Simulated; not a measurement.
# Layer-resolved density of states of Se/Ru(0001)

The density of states of Se/Ru(0001), projected onto the atoms of each layer (PBE, 7 × 7 k-points in the plane). Symbols along the top name the layers, the dashed line is the Fermi level. The brightest or darkest 1 % of values share one colour.

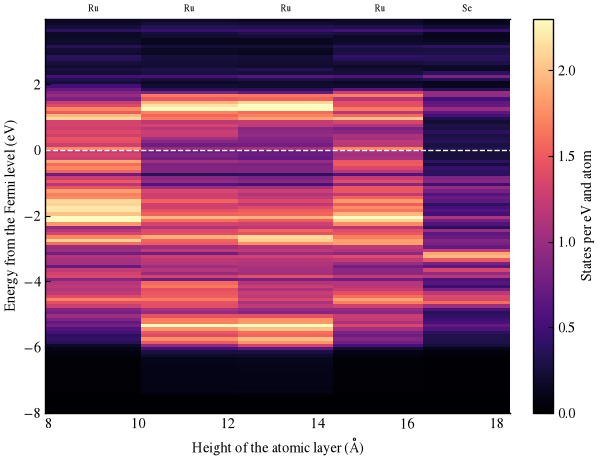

Within 1 eV of the Fermi level the Ru layer at 9.0 Å has the most states, 1.43 per eV and atom, and the Se layer at 17.3 Å (one atom a cell, where full layers have four) the fewest, 0.37. There is one Se atom to 25.3 Å² of surface. Se sits on the upper face alone, in fcc hollows; whether it would rather sit elsewhere isn't told here. The lower face is bare.

Unless a measurement is named, the values are calculated.

Run time: 3 min on 4 threads of Arm Neoverse V2, shared host (relaxation of atoms and DOS, PBE, Ru16Se, 17 atoms, k-mesh 7×7×1, cutoff 420 eV).
